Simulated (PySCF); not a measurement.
Tl⁺: atomic calculation

System: Tl⁺, configuration 1s2 2s2 2p6 3s2 3p6 3d10 4s2 4p6 4d10 4f14 5s2 5p6 5d9 6s2 6p1, multiplicity 3.
Method: unrestricted wB97X, x2c-TZVPPall plus 1 even-tempered diffuse shell per l, spin-free X2C-1e, Gaussian nucleus (PySCF).

Key numbers:

| quantity | value |
| --- | --- |
| outcome | converged |
| total energy | −20249.7792 hartree |
| ⟨S²⟩ | 2.001 |
| ⟨L²⟩ | 8.00 |
| SCF iterations | 13 |
| hardware | 1 CPU thread, shared host |
| CPU time | 22 s (integrals apart) |

Remarks:

The driver held the occupations shell by shell, and empty d levels lie below the filled 6s. The script shown fixes the counts by irreducible representation only, so by itself it can fall to another configuration. This is not the ground configuration of the species. ⟨L²⟩ departs from that of the intended term, so the determinant mixes terms.

Input:
```python
from pyscf import gto, scf, dft, mp, cc
import basis_set_exchange as bse
mol = gto.M(atom="Tl 0 0 0", charge=1, spin=2, symmetry="D2h",
            basis=gto.basis.parse(bse.get_basis("x2c-TZVPPall", elements=["Tl"], fmt="nwchem", header=False, augment_diffuse=1)),
            nucmod="G")
mf = dft.UKS(mol, xc="WB97X").sfx2c1e()
mf.irrep_nelec = {'Ag': (12, 11), 'B1g': (3, 3), 'B2g': (3, 3), 'B3g': (3, 3), 'Au': (1, 1), 'B1u': (7, 6), 'B2u': (6, 6), 'B3u': (6, 6)}
mf.kernel()
```

The script is an equivalent of what the driver set up; the driver started from orbitals of its own, so the log can be shorter than this script's would be, and it computed the properties (radii, ⟨L²⟩, response) afterwards. It held the occupations shell by shell, which the script's counts by irreducible representation don't always enforce.

Launched within a batch (the task file carries these settings):
```bash
OMP_NUM_THREADS=1 python <driver script> TASK.json OUT
```

The program's output (extracts):
```
damping factor = 0
level_shift factor = 0
DIIS = <class 'pyscf.scf.diis.CDIIS'>
diis_start_cycle = 1
diis_space = 10
diis_damp = 0
SCF conv_tol = 1e-09
SCF conv_tol_grad = None
number electrons alpha = 41  beta = 39
XC functionals = WB97X
    J.-D. Chai and M. Head-Gordon.,  J. Chem. Phys. 128, 084106 (2008)
cycle= 1 E= -20249.8650071384  delta_E= -0.106  |g|= 0.173  |ddm|= 1.12
cycle= 2 E= -20249.8394145533  delta_E= 0.0256  |g|= 0.219  |ddm|= 1.52
cycle= 3 E= -20249.7817421949  delta_E= 0.0577  |g|= 0.109  |ddm|= 0.68
cycle= 4 E= -20249.7982276433  delta_E= -0.0165  |g|= 0.0865  |ddm|= 0.238
cycle= 5 E= -20249.7793938271  delta_E= 0.0188  |g|= 0.0336  |ddm|= 0.401
cycle= 6 E= -20249.8258941349  delta_E= -0.0465  |g|= 0.131  |ddm|= 0.81
cycle= 7 E= -20249.779235328  delta_E= 0.0467  |g|= 0.00551  |ddm|= 0.753
cycle= 8 E= -20249.7793084478  delta_E= -7.31e-05  |g|= 0.0051  |ddm|= 0.021
cycle= 9 E= -20249.7792739986  delta_E= 3.44e-05  |g|= 0.00377  |ddm|= 0.0512
cycle= 10 E= -20249.7792307177  delta_E= 4.33e-05  |g|= 0.00013  |ddm|= 0.0213
cycle= 11 E= -20249.7792307194  delta_E= -1.69e-09  |g|= 0.000105  |ddm|= 0.000114
cycle= 12 E= -20249.7792306866  delta_E= 3.28e-08  |g|= 6.58e-06  |ddm|= 0.000645
cycle= 13 E= -20249.7792306864  delta_E= 1.38e-10  |g|= 2.62e-06  |ddm|= 2.33e-05
converged SCF energy = -20249.7792306864  <S^2> = 2.0013792  2S+1 = 3.0009194
```

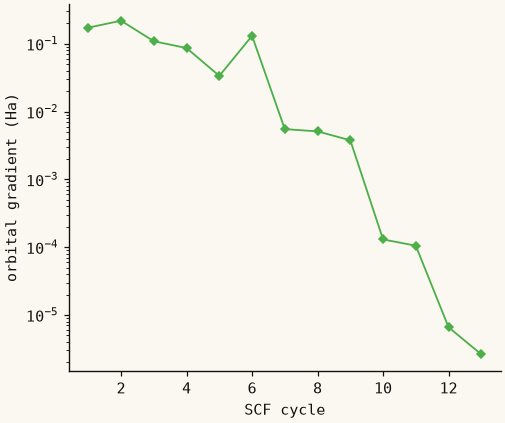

*Convergence: orbital gradient against the SCF cycle.*

The residual comes down, with one marked jump up, by a factor of about 4, at step 6. It goes from 0.17 to 2.6×10⁻⁶ in 13 steps.

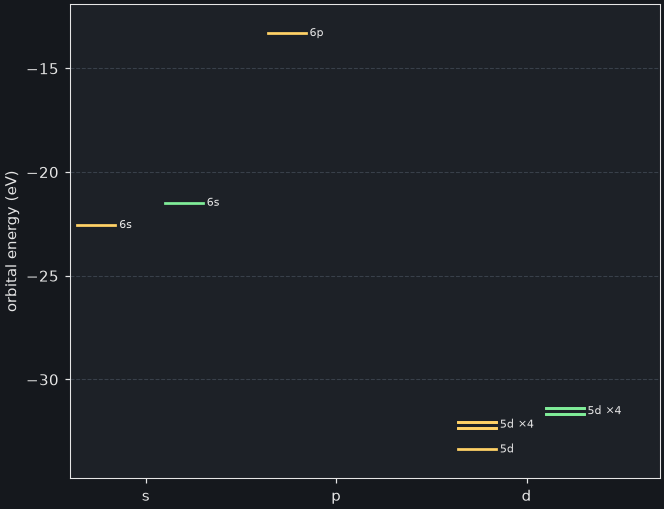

*Orbital energies of the mean field, from the top down to −33.4 eV, by angular momentum, α spin at the left of each column and β at the right; ×n counts the orbitals under one label. Empty levels that the record names by l alone aren't drawn.*

The highest filled orbital is 6p α at −13.3 eV, the lowest empty one d β at −21.5 eV.
